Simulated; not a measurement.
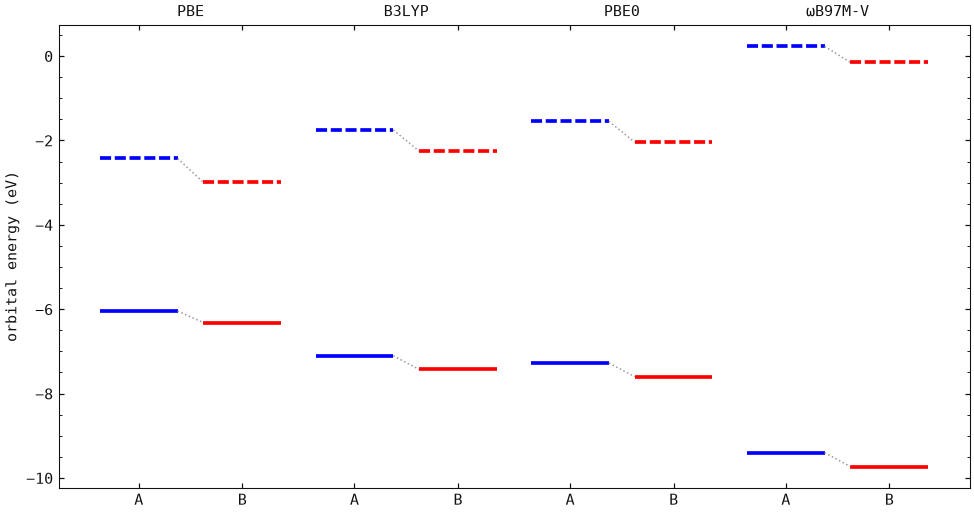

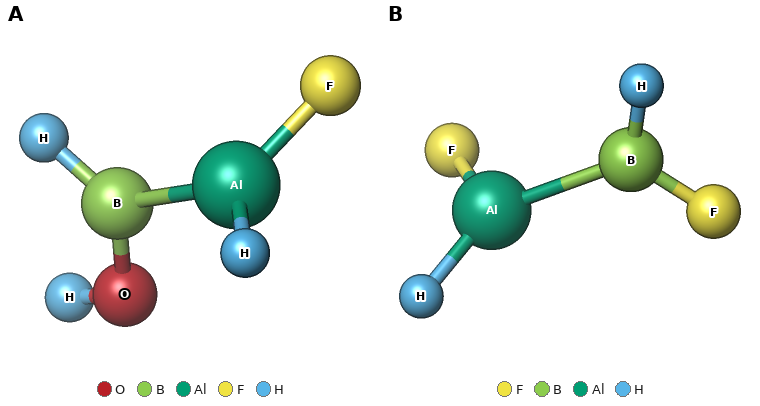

One change: A, AlBH₃OF (SMILES O[BH][AlH][F]), becomes B, AlBH₂F₂ (SMILES F[BH][AlH][F]). OH on B is replaced by F. HOMO (solid) and LUMO (dashed) computed in def2-TZVPP at PBE0-D4/def2-TZVP geometries, both minima by their frequencies, gas phase. Empty levels above zero depend strongly on the basis.

> What does the change do to HOMO and LUMO?

PBE: the HOMO falls by 0.27 eV, the LUMO falls by 0.57 eV, and the separation goes from 3.62 to 3.32 eV. B3LYP: the HOMO falls by 0.32 eV, the LUMO falls by 0.50 eV, and the separation goes from 5.35 to 5.18 eV. PBE0: the HOMO falls by 0.33 eV, the LUMO falls by 0.50 eV, and the separation goes from 5.73 to 5.56 eV. ωB97M-V: the HOMO falls by 0.33 eV, the LUMO falls by 0.38 eV, and the separation goes from 9.63 to 9.58 eV.

> Do the functionals agree on the effect?

They agree on the direction for both levels; the HOMO shift lies between −0.33 and −0.27 eV and the LUMO shift between −0.57 and −0.38 eV, while the separations themselves differ by up to 6.3 eV between functionals.

Note: one conformer of each flexible molecule.
